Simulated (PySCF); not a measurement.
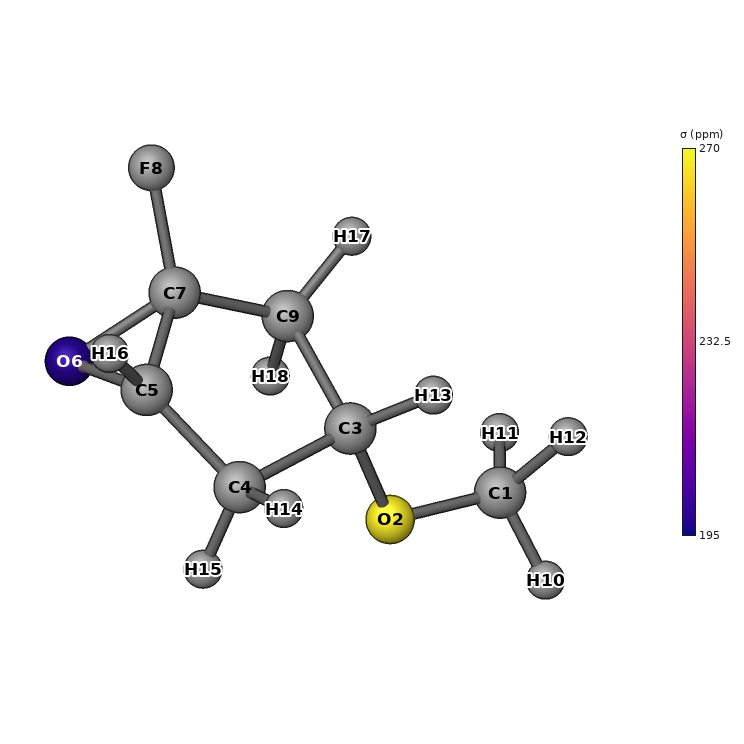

Atoms are coloured by their isotropic NMR shieldings (O only, the others grey). Geometry: a frame of a GFN2-xTB molecular-dynamics simulation, not a minimum. Method: GIAO PBE0/pcSseg-1 NMR shielding, non-relativistic, gas phase (PySCF 2.14.0).

Give the isotropic NMR shieldings of the O atoms atom by atom.

| atom | σ (ppm) |
| --- | --- |
| O2 | 267.2 |
| O6 | 198.1 |

The PBE0/pcSseg-1 NMR shielding run behind this (18 atoms in its input) took 87 s (wall time) on one thread (processor not recorded).
